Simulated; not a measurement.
# Si2PNH8: molecular dynamics (part 1 of 5)

- system: Si2PNH8
- method: RKS BLYP/def2-SVP

It belongs to a series of runs on one base structure; here: dynamics from the highest image of the converged band.

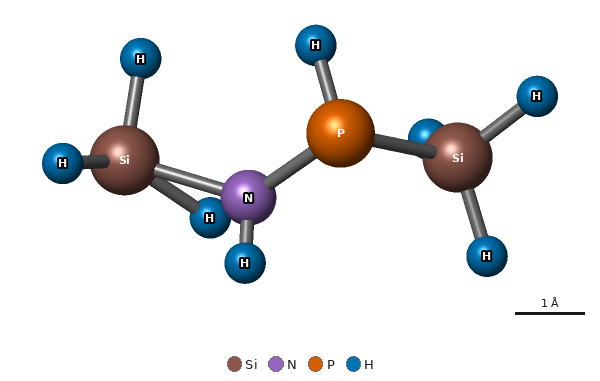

The starting structure (ball-and-stick view, seen at a tilt).

Input:
```yaml
crystal:
  periodic: [false, false, false]
  atoms:
    - { symbol: Si, position_ang: [-0.484011, 2.501909, -0.033659] }
    - { symbol: "N", position_ang: [-0.549159, 0.635611, 0.541441] }
    - { symbol: P, position_ang: [0.791152, -0.534811, 0.971558] }
    - { symbol: Si, position_ang: [0.241875, -2.262971, -0.461772] }
    - { symbol: H, position_ang: [-0.27811, 3.376824, 1.195519] }
    - { symbol: H, position_ang: [0.867047, 2.510106, -0.710572] }
    - { symbol: H, position_ang: [-1.295736, 1.139198, -0.505816] }
    - { symbol: H, position_ang: [-1.322397, 0.529314, 1.217146] }
    - { symbol: H, position_ang: [1.758786, 0.028926, 0.069169] }
    - { symbol: H, position_ang: [1.363607, -3.262389, -0.457072] }
    - { symbol: H, position_ang: [-0.997533, -2.918085, 0.073707] }
    - { symbol: H, position_ang: [-0.01842, -1.798733, -1.86555] }
basis:
  gaussian: { orbitals: def2-SVP }
hamiltonian:
  xc: blyp
md:
  timestep: 0.5
  n_steps: 200
  ensemble: nve
  temperature: 100.0
  initial_velocities: maxwell_boltzmann
  seed: 4252
```

Hardware: 2 threads of AMD EPYC (Zen 5), 16 GiB of memory available, shared host.

Run as:
```bash
dft run input.yaml --threads 2 --pin off --max-ram 3072MiB --backend cpu --events-out ev --progress --plain --runs-dir out
```

Log:
```
Engine: dft, x86_64-unknown-linux-gnu
Functional definition: BLYP
  parameter beta = 0.0042
  parameter a = 0.04918
  parameter b = 0.132
  parameter c = 0.2533
  parameter d = 0.349
  exchange = b88_x(beta = beta)
  correlation = lyp_c(a = a, b = b, c = c, d = d)
1235 factors; their error is unknown
mean field evaluation 1: about -26643.5899 eV, gradient 5.9e1 eV
mean field evaluation 2: about -26597.8987 eV, gradient 1.3e2 eV
mean field evaluation 4: about -26650.4615 eV, gradient 1.5e1 eV
mean field evaluation 8: about -26651.4409 eV, gradient 2.9e-1 eV
mean field evaluation 16: about -26651.3597 eV, gradient 6.4e-4 eV
mean field -26651.35969638 eV, -979.4194039016 hartree, gradient 5.0e-5 eV, S^2 0.000000; 0 other end points of the search recorded, 0 dependent functions left out
the calculation of the forces begins
reference -26651.36010111 eV, -979.4194187752 hartree; 29, 29 occupied and 79, 79 virtual orbitals, 1235 factors
md step     0: t =     0.00 fs  T =   100.0 K  F+E_penalty+E_count = -26651.35969638 eV  E_kin = 0.129260 eV  conserved = -26651.23043638 eV  (29 SCF iters)
these checks for a lower state are left out or cut short: starts, cluster_reference, orbital_swaps, neighbouring_geometries, increment
1235 factors; their error is unknown
mean field -26651.35838323 eV, -979.4193556441 hartree, gradient 8.3e-6 eV, S^2 0.000000; 0 other end points of the search recorded, 0 dependent functions left out
the calculation of the forces begins
reference -26651.35878797 eV, -979.4193705181 hartree; 29, 29 occupied and 79, 79 virtual orbitals, 1235 factors
md step     1: t =     0.50 fs  T =    99.0 K  F+E_penalty+E_count = -26651.35838323 eV  E_kin = 0.127964 eV  conserved = -26651.23041925 eV  (32 SCF iters)
[... from here on the SCF iterations and repeated set-up lines of each step are left out, up to the last step ...]
md step     2: t =     1.00 fs  T =    96.3 K  F+E_penalty+E_count = -26651.35483596 eV  E_kin = 0.124456 eV  conserved = -26651.23037966 eV  (32 SCF iters)
md step     3: t =     1.50 fs  T =    92.3 K  F+E_penalty+E_count = -26651.34966950 eV  E_kin = 0.119345 eV  conserved = -26651.23032488 eV  (32 SCF iters)
md step     4: t =     2.00 fs  T =    87.8 K  F+E_penalty+E_count = -26651.34374369 eV  E_kin = 0.113479 eV  conserved = -26651.23026476 eV  (32 SCF iters)
md step     5: t =     2.50 fs  T =    83.4 K  F+E_penalty+E_count = -26651.33802215 eV  E_kin = 0.107817 eV  conserved = -26651.23020517 eV  (32 SCF iters)
md step     6: t =     3.00 fs  T =    79.9 K  F+E_penalty+E_count = -26651.33345132 eV  E_kin = 0.103298 eV  conserved = -26651.23015329 eV  (32 SCF iters)
md step     7: t =     3.50 fs  T =    77.9 K  F+E_penalty+E_count = -26651.33085855 eV  E_kin = 0.100746 eV  conserved = -26651.23011251 eV  (32 SCF iters)
md step     8: t =     4.00 fs  T =    78.0 K  F+E_penalty+E_count = -26651.33089775 eV  E_kin = 0.100814 eV  conserved = -26651.23008351 eV  (32 SCF iters)
md step     9: t =     4.50 fs  T =    80.4 K  F+E_penalty+E_count = -26651.33403708 eV  E_kin = 0.103972 eV  conserved = -26651.23006472 eV  (32 SCF iters)
md step    10: t =     5.00 fs  T =    85.5 K  F+E_penalty+E_count = -26651.34058376 eV  E_kin = 0.110531 eV  conserved = -26651.23005277 eV  (32 SCF iters)
md step    11: t =     5.50 fs  T =    93.4 K  F+E_penalty+E_count = -26651.35073780 eV  E_kin = 0.120694 eV  conserved = -26651.23004363 eV  (32 SCF iters)
md step    12: t =     6.00 fs  T =   104.2 K  F+E_penalty+E_count = -26651.36466361 eV  E_kin = 0.134631 eV  conserved = -26651.23003233 eV  (32 SCF iters)
md step    13: t =     6.50 fs  T =   118.0 K  F+E_penalty+E_count = -26651.38257275 eV  E_kin = 0.152558 eV  conserved = -26651.23001460 eV  (32 SCF iters)
md step    14: t =     7.00 fs  T =   135.2 K  F+E_penalty+E_count = -26651.40480065 eV  E_kin = 0.174814 eV  conserved = -26651.22998686 eV  (31 SCF iters)
md step    15: t =     7.50 fs  T =   156.2 K  F+E_penalty+E_count = -26651.43186191 eV  E_kin = 0.201908 eV  conserved = -26651.22995371 eV  (31 SCF iters)
md step    16: t =     8.00 fs  T =   181.4 K  F+E_penalty+E_count = -26651.46442624 eV  E_kin = 0.234501 eV  conserved = -26651.22992503 eV  (31 SCF iters)
md step    17: t =     8.50 fs  T =   211.4 K  F+E_penalty+E_count = -26651.50318141 eV  E_kin = 0.273257 eV  conserved = -26651.22992478 eV  (31 SCF iters)
md step    18: t =     9.00 fs  T =   246.4 K  F+E_penalty+E_count = -26651.54850916 eV  E_kin = 0.318518 eV  conserved = -26651.22999082 eV  (30 SCF iters)
md step    19: t =     9.50 fs  T =   286.1 K  F+E_penalty+E_count = -26651.59997266 eV  E_kin = 0.369807 eV  conserved = -26651.23016605 eV  (31 SCF iters)
md step    20: t =    10.00 fs  T =   329.0 K  F+E_penalty+E_count = -26651.65575874 eV  E_kin = 0.425291 eV  conserved = -26651.23046728 eV  (31 SCF iters)
md step    21: t =    10.50 fs  T =   372.7 K  F+E_penalty+E_count = -26651.71252159 eV  E_kin = 0.481690 eV  conserved = -26651.23083133 eV  (31 SCF iters)
md step    22: t =    11.00 fs  T =   414.1 K  F+E_penalty+E_count = -26651.76637473 eV  E_kin = 0.535309 eV  conserved = -26651.23106530 eV  (30 SCF iters)
md step    23: t =    11.50 fs  T =   452.3 K  F+E_penalty+E_count = -26651.81558905 eV  E_kin = 0.584685 eV  conserved = -26651.23090454 eV  (30 SCF iters)
md step    24: t =    12.00 fs  T =   490.3 K  F+E_penalty+E_count = -26651.86400845 eV  E_kin = 0.633742 eV  conserved = -26651.23026656 eV  (30 SCF iters)
md step    25: t =    12.50 fs  T =   535.4 K  F+E_penalty+E_count = -26651.92157986 eV  E_kin = 0.692010 eV  conserved = -26651.22956970 eV  (30 SCF iters)
md step    26: t =    13.00 fs  T =   594.5 K  F+E_penalty+E_count = -26651.99809563 eV  E_kin = 0.768496 eV  conserved = -26651.22959968 eV  (30 SCF iters)
md step    27: t =    13.50 fs  T =   666.8 K  F+E_penalty+E_count = -26652.09259767 eV  E_kin = 0.861861 eV  conserved = -26651.23073624 eV  (29 SCF iters)
md step    28: t =    14.00 fs  T =   739.9 K  F+E_penalty+E_count = -26652.18877857 eV  E_kin = 0.956354 eV  conserved = -26651.23242452 eV  (30 SCF iters)
md step    29: t =    14.50 fs  T =   796.2 K  F+E_penalty+E_count = -26652.26291699 eV  E_kin = 1.029222 eV  conserved = -26651.23369481 eV  (30 SCF iters)
md step    30: t =    15.00 fs  T =   822.6 K  F+E_penalty+E_count = -26652.29737140 eV  E_kin = 1.063349 eV  conserved = -26651.23402205 eV  (30 SCF iters)
md step    31: t =    15.50 fs  T =   815.9 K  F+E_penalty+E_count = -26652.28813616 eV  E_kin = 1.054610 eV  conserved = -26651.23352645 eV  (30 SCF iters)
md step    32: t =    16.00 fs  T =   782.0 K  F+E_penalty+E_count = -26652.24337445 eV  E_kin = 1.010755 eV  conserved = -26651.23261989 eV  (30 SCF iters)
md step    33: t =    16.50 fs  T =   731.8 K  F+E_penalty+E_count = -26652.17752779 eV  E_kin = 0.945860 eV  conserved = -26651.23166742 eV  (31 SCF iters)
md step    34: t =    17.00 fs  T =   676.9 K  F+E_penalty+E_count = -26652.10584705 eV  E_kin = 0.874974 eV  conserved = -26651.23087302 eV  (31 SCF iters)
md step    35: t =    17.50 fs  T =   627.3 K  F+E_penalty+E_count = -26652.04117281 eV  E_kin = 0.810862 eV  conserved = -26651.23031130 eV  (31 SCF iters)
md step    36: t =    18.00 fs  T =   590.0 K  F+E_penalty+E_count = -26651.99265954 eV  E_kin = 0.762669 eV  conserved = -26651.22999097 eV  (31 SCF iters)
md step    37: t =    18.50 fs  T =   569.1 K  F+E_penalty+E_count = -26651.96553353 eV  E_kin = 0.735628 eV  conserved = -26651.22990586 eV  (31 SCF iters)
md step    38: t =    19.00 fs  T =   565.6 K  F+E_penalty+E_count = -26651.96111442 eV  E_kin = 0.731047 eV  conserved = -26651.23006763 eV  (30 SCF iters)
md step    39: t =    19.50 fs  T =   577.2 K  F+E_penalty+E_count = -26651.97664554 eV  E_kin = 0.746134 eV  conserved = -26651.23051154 eV  (31 SCF iters)
md step    40: t =    20.00 fs  T =   598.4 K  F+E_penalty+E_count = -26652.00483415 eV  E_kin = 0.773552 eV  conserved = -26651.23128214 eV  (30 SCF iters)
md step    41: t =    20.50 fs  T =   619.7 K  F+E_penalty+E_count = -26652.03339355 eV  E_kin = 0.801021 eV  conserved = -26651.23237247 eV  (30 SCF iters)
md step    42: t =    21.00 fs  T =   628.1 K  F+E_penalty+E_count = -26652.04553298 eV  E_kin = 0.811922 eV  conserved = -26651.23361071 eV  (30 SCF iters)
md step    43: t =    21.50 fs  T =   610.1 K  F+E_penalty+E_count = -26652.02313485 eV  E_kin = 0.788627 eV  conserved = -26651.23450819 eV  (30 SCF iters)
md step    44: t =    22.00 fs  T =   557.3 K  F+E_penalty+E_count = -26651.95461003 eV  E_kin = 0.720351 eV  conserved = -26651.23425926 eV  (30 SCF iters)
md step    45: t =    22.50 fs  T =   475.4 K  F+E_penalty+E_count = -26651.84672612 eV  E_kin = 0.614457 eV  conserved = -26651.23226959 eV  (30 SCF iters)
md step    46: t =    23.00 fs  T =   388.9 K  F+E_penalty+E_count = -26651.73196432 eV  E_kin = 0.502738 eV  conserved = -26651.22922599 eV  (30 SCF iters)
md step    47: t =    23.50 fs  T =   332.2 K  F+E_penalty+E_count = -26651.65674836 eV  E_kin = 0.429436 eV  conserved = -26651.22731224 eV  (30 SCF iters)
md step    48: t =    24.00 fs  T =   326.1 K  F+E_penalty+E_count = -26651.64963323 eV  E_kin = 0.421492 eV  conserved = -26651.22814160 eV  (30 SCF iters)
md step    49: t =    24.50 fs  T =   362.0 K  F+E_penalty+E_count = -26651.69861434 eV  E_kin = 0.467859 eV  conserved = -26651.23075490 eV  (30 SCF iters)
md step    50: t =    25.00 fs  T =   411.0 K  F+E_penalty+E_count = -26651.76415243 eV  E_kin = 0.531232 eV  conserved = -26651.23292074 eV  (30 SCF iters)
md step    51: t =    25.50 fs  T =   446.8 K  F+E_penalty+E_count = -26651.81109527 eV  E_kin = 0.577556 eV  conserved = -26651.23353962 eV  (30 SCF iters)
md step    52: t =    26.00 fs  T =   459.1 K  F+E_penalty+E_count = -26651.82641201 eV  E_kin = 0.593466 eV  conserved = -26651.23294555 eV  (30 SCF iters)
md step    53: t =    26.50 fs  T =   452.0 K  F+E_penalty+E_count = -26651.81613616 eV  E_kin = 0.584234 eV  conserved = -26651.23190261 eV  (31 SCF iters)
md step    54: t =    27.00 fs  T =   436.0 K  F+E_penalty+E_count = -26651.79456924 eV  E_kin = 0.563631 eV  conserved = -26651.23093845 eV  (31 SCF iters)
md step    55: t =    27.50 fs  T =   422.2 K  F+E_penalty+E_count = -26651.77597858 eV  E_kin = 0.545717 eV  conserved = -26651.23026117 eV  (31 SCF iters)
md step    56: t =    28.00 fs  T =   418.5 K  F+E_penalty+E_count = -26651.77086127 eV  E_kin = 0.540969 eV  conserved = -26651.22989179 eV  (31 SCF iters)
md step    57: t =    28.50 fs  T =   429.7 K  F+E_penalty+E_count = -26651.78516965 eV  E_kin = 0.555382 eV  conserved = -26651.22978789 eV  (31 SCF iters)
md step    58: t =    29.00 fs  T =   457.1 K  F+E_penalty+E_count = -26651.82069693 eV  E_kin = 0.590789 eV  conserved = -26651.22990801 eV  (30 SCF iters)
md step    59: t =    29.50 fs  T =   499.3 K  F+E_penalty+E_count = -26651.87559497 eV  E_kin = 0.645363 eV  conserved = -26651.23023228 eV  (31 SCF iters)
md step    60: t =    30.00 fs  T =   552.3 K  F+E_penalty+E_count = -26651.94466398 eV  E_kin = 0.713909 eV  conserved = -26651.23075481 eV  (31 SCF iters)
md step    61: t =    30.50 fs  T =   609.7 K  F+E_penalty+E_count = -26652.01949768 eV  E_kin = 0.788042 eV  conserved = -26651.23145596 eV  (31 SCF iters)
md step    62: t =    31.00 fs  T =   662.7 K  F+E_penalty+E_count = -26652.08889714 eV  E_kin = 0.856643 eV  conserved = -26651.23225370 eV  (31 SCF iters)
md step    63: t =    31.50 fs  T =   701.9 K  F+E_penalty+E_count = -26652.14025593 eV  E_kin = 0.907306 eV  conserved = -26651.23294950 eV  (31 SCF iters)
md step    64: t =    32.00 fs  T =   719.0 K  F+E_penalty+E_count = -26652.16265426 eV  E_kin = 0.929434 eV  conserved = -26651.23322050 eV  (30 SCF iters)
md step    65: t =    32.50 fs  T =   710.9 K  F+E_penalty+E_count = -26652.15162376 eV  E_kin = 0.918864 eV  conserved = -26651.23275986 eV  (30 SCF iters)
md step    66: t =    33.00 fs  T =   682.2 K  F+E_penalty+E_count = -26652.11340336 eV  E_kin = 0.881808 eV  conserved = -26651.23159585 eV  (30 SCF iters)
md step    67: t =    33.50 fs  T =   645.1 K  F+E_penalty+E_count = -26652.06419253 eV  E_kin = 0.833857 eV  conserved = -26651.23033511 eV  (30 SCF iters)
md step    68: t =    34.00 fs  T =   612.4 K  F+E_penalty+E_count = -26652.02147444 eV  E_kin = 0.791650 eV  conserved = -26651.22982484 eV  (30 SCF iters)
md step    69: t =    34.50 fs  T =   589.5 K  F+E_penalty+E_count = -26651.99232856 eV  E_kin = 0.761974 eV  conserved = -26651.23035441 eV  (30 SCF iters)
md step    70: t =    35.00 fs  T =   571.0 K  F+E_penalty+E_count = -26651.96943349 eV  E_kin = 0.738072 eV  conserved = -26651.23136161 eV  (30 SCF iters)
md step    71: t =    35.50 fs  T =   546.6 K  F+E_penalty+E_count = -26651.93864185 eV  E_kin = 0.706587 eV  conserved = -26651.23205465 eV  (30 SCF iters)
md step    72: t =    36.00 fs  T =   509.0 K  F+E_penalty+E_count = -26651.89003868 eV  E_kin = 0.657956 eV  conserved = -26651.23208219 eV  (30 SCF iters)
md step    73: t =    36.50 fs  T =   457.7 K  F+E_penalty+E_count = -26651.82326533 eV  E_kin = 0.591684 eV  conserved = -26651.23158137 eV  (30 SCF iters)
md step    74: t =    37.00 fs  T =   398.5 K  F+E_penalty+E_count = -26651.74590944 eV  E_kin = 0.515045 eV  conserved = -26651.23086448 eV  (31 SCF iters)
md step    75: t =    37.50 fs  T =   339.5 K  F+E_penalty+E_count = -26651.66904187 eV  E_kin = 0.438858 eV  conserved = -26651.23018347 eV  (31 SCF iters)
md step    76: t =    38.00 fs  T =   289.1 K  F+E_penalty+E_count = -26651.60336669 eV  E_kin = 0.373695 eV  conserved = -26651.22967219 eV  (31 SCF iters)
md step    77: t =    38.50 fs  T =   253.5 K  F+E_penalty+E_count = -26651.55701667 eV  E_kin = 0.327633 eV  conserved = -26651.22938413 eV  (31 SCF iters)
md step    78: t =    39.00 fs  T =   236.1 K  F+E_penalty+E_count = -26651.53458624 eV  E_kin = 0.305246 eV  conserved = -26651.22934009 eV  (29 SCF iters)
md step    79: t =    39.50 fs  T =   237.6 K  F+E_penalty+E_count = -26651.53673189 eV  E_kin = 0.307176 eV  conserved = -26651.22955591 eV  (31 SCF iters)
md step    80: t =    40.00 fs  T =   255.2 K  F+E_penalty+E_count = -26651.55993217 eV  E_kin = 0.329886 eV  conserved = -26651.23004584 eV  (31 SCF iters)
md step    81: t =    40.50 fs  T =   282.8 K  F+E_penalty+E_count = -26651.59639518 eV  E_kin = 0.365601 eV  conserved = -26651.23079398 eV  (29 SCF iters)
md step    82: t =    41.00 fs  T =   311.7 K  F+E_penalty+E_count = -26651.63456018 eV  E_kin = 0.402867 eV  conserved = -26651.23169296 eV  (30 SCF iters)
md step    83: t =    41.50 fs  T =   331.6 K  F+E_penalty+E_count = -26651.66109651 eV  E_kin = 0.428628 eV  conserved = -26651.23246809 eV  (29 SCF iters)
md step    84: t =    42.00 fs  T =   334.8 K  F+E_penalty+E_count = -26651.66540743 eV  E_kin = 0.432741 eV  conserved = -26651.23266611 eV  (29 SCF iters)
md step    85: t =    42.50 fs  T =   320.7 K  F+E_penalty+E_count = -26651.64643928 eV  E_kin = 0.414561 eV  conserved = -26651.23187830 eV  (30 SCF iters)
md step    86: t =    43.00 fs  T =   300.0 K  F+E_penalty+E_count = -26651.61809007 eV  E_kin = 0.387835 eV  conserved = -26651.23025538 eV  (30 SCF iters)
md step    87: t =    43.50 fs  T =   291.7 K  F+E_penalty+E_count = -26651.60587778 eV  E_kin = 0.377054 eV  conserved = -26651.22882411 eV  (30 SCF iters)
md step    88: t =    44.00 fs  T =   311.5 K  F+E_penalty+E_count = -26651.63137506 eV  E_kin = 0.402590 eV  conserved = -26651.22878509 eV  (29 SCF iters)
md step    89: t =    44.50 fs  T =   359.6 K  F+E_penalty+E_count = -26651.69506820 eV  E_kin = 0.464846 eV  conserved = -26651.23022239 eV  (29 SCF iters)
md step    90: t =    45.00 fs  T =   420.3 K  F+E_penalty+E_count = -26651.77525489 eV  E_kin = 0.543257 eV  conserved = -26651.23199785 eV  (29 SCF iters)
md step    91: t =    45.50 fs  T =   472.9 K  F+E_penalty+E_count = -26651.84431499 eV  E_kin = 0.611317 eV  conserved = -26651.23299826 eV  (29 SCF iters)
md step    92: t =    46.00 fs  T =   504.7 K  F+E_penalty+E_count = -26651.88537762 eV  E_kin = 0.652403 eV  conserved = -26651.23297449 eV  (29 SCF iters)
md step    93: t =    46.50 fs  T =   514.2 K  F+E_penalty+E_count = -26651.89701519 eV  E_kin = 0.664712 eV  conserved = -26651.23230332 eV  (30 SCF iters)
md step    94: t =    47.00 fs  T =   508.2 K  F+E_penalty+E_count = -26651.88834461 eV  E_kin = 0.656896 eV  conserved = -26651.23144827 eV  (29 SCF iters)
md step    95: t =    47.50 fs  T =   496.2 K  F+E_penalty+E_count = -26651.87211948 eV  E_kin = 0.641420 eV  conserved = -26651.23069925 eV  (30 SCF iters)
md step    96: t =    48.00 fs  T =   487.3 K  F+E_penalty+E_count = -26651.86002421 eV  E_kin = 0.629851 eV  conserved = -26651.23017312 eV  (30 SCF iters)
md step    97: t =    48.50 fs  T =   487.9 K  F+E_penalty+E_count = -26651.86053577 eV  E_kin = 0.630643 eV  conserved = -26651.22989250 eV  (30 SCF iters)
md step    98: t =    49.00 fs  T =   501.7 K  F+E_penalty+E_count = -26651.87829782 eV  E_kin = 0.648442 eV  conserved = -26651.22985538 eV  (30 SCF iters)
md step    99: t =    49.50 fs  T =   529.1 K  F+E_penalty+E_count = -26651.91401922 eV  E_kin = 0.683958 eV  conserved = -26651.23006107 eV  (30 SCF iters)
md step   100: t =    50.00 fs  T =   567.8 K  F+E_penalty+E_count = -26651.96443877 eV  E_kin = 0.733925 eV  conserved = -26651.23051418 eV  (31 SCF iters)
md step   101: t =    50.50 fs  T =   612.0 K  F+E_penalty+E_count = -26652.02232609 eV  E_kin = 0.791130 eV  conserved = -26651.23119604 eV  (30 SCF iters)
md step   102: t =    51.00 fs  T =   653.6 K  F+E_penalty+E_count = -26652.07690747 eV  E_kin = 0.844888 eV  conserved = -26651.23201905 eV  (30 SCF iters)
md step   103: t =    51.50 fs  T =   682.8 K  F+E_penalty+E_count = -26652.11541726 eV  E_kin = 0.882649 eV  conserved = -26651.23276852 eV  (30 SCF iters)
md step   104: t =    52.00 fs  T =   691.2 K  F+E_penalty+E_count = -26652.12655637 eV  E_kin = 0.893466 eV  conserved = -26651.23309026 eV  (29 SCF iters)
md step   105: t =    52.50 fs  T =   675.5 K  F+E_penalty+E_count = -26652.10582495 eV  E_kin = 0.873185 eV  conserved = -26651.23264012 eV  (30 SCF iters)
md step   106: t =    53.00 fs  T =   641.3 K  F+E_penalty+E_count = -26652.06033489 eV  E_kin = 0.828901 eV  conserved = -26651.23143364 eV  (29 SCF iters)
md step   107: t =    53.50 fs  T =   601.8 K  F+E_penalty+E_count = -26652.00806497 eV  E_kin = 0.777945 eV  conserved = -26651.23012017 eV  (30 SCF iters)
md step   108: t =    54.00 fs  T =   571.4 K  F+E_penalty+E_count = -26651.96820694 eV  E_kin = 0.738584 eV  conserved = -26651.22962294 eV  (29 SCF iters)
md step   109: t =    54.50 fs  T =   555.4 K  F+E_penalty+E_count = -26651.94809589 eV  E_kin = 0.717849 eV  conserved = -26651.23024703 eV  (29 SCF iters)
md step   110: t =    55.00 fs  T =   547.3 K  F+E_penalty+E_count = -26651.93885254 eV  E_kin = 0.707484 eV  conserved = -26651.23136888 eV  (29 SCF iters)
md step   111: t =    55.50 fs  T =   535.2 K  F+E_penalty+E_count = -26651.92394514 eV  E_kin = 0.691803 eV  conserved = -26651.23214241 eV  (29 SCF iters)
```

The BLYP/def2-SVP dynamics run behind this (12 atoms in its input) took 2.4 min (wall time) on 2 threads of AMD EPYC 9R45 (Zen 5). The machine was shared with other jobs. The program was a development build.
